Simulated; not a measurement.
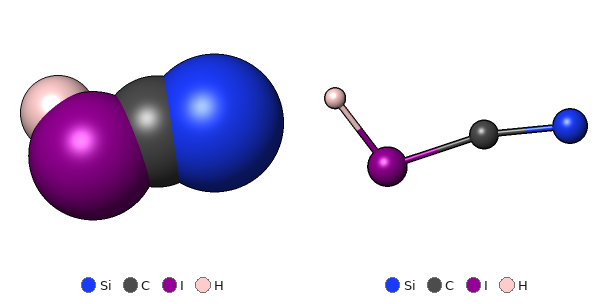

Both panels show the same species.

The geometry was computed by an optimisation with PBE0-D4/def2-TZVP. No frequency run is at hand to confirm it as a minimum.

### Give the formula.

CHISi, 4 atoms: 1 carbon, 1 hydrogen, 1 iodine and 1 silicon.

### How many bonds of each kind are drawn?

1 C–Si, 1 C–I, 1 I–H. Sticks follow a distance rule.

Cost: the PBE0-D4/def2-TZVP run behind this (4 atoms in its input) took 20 s (wall time) on 2 threads of Arm Neoverse V2. The host was shared, and the program was a development build.
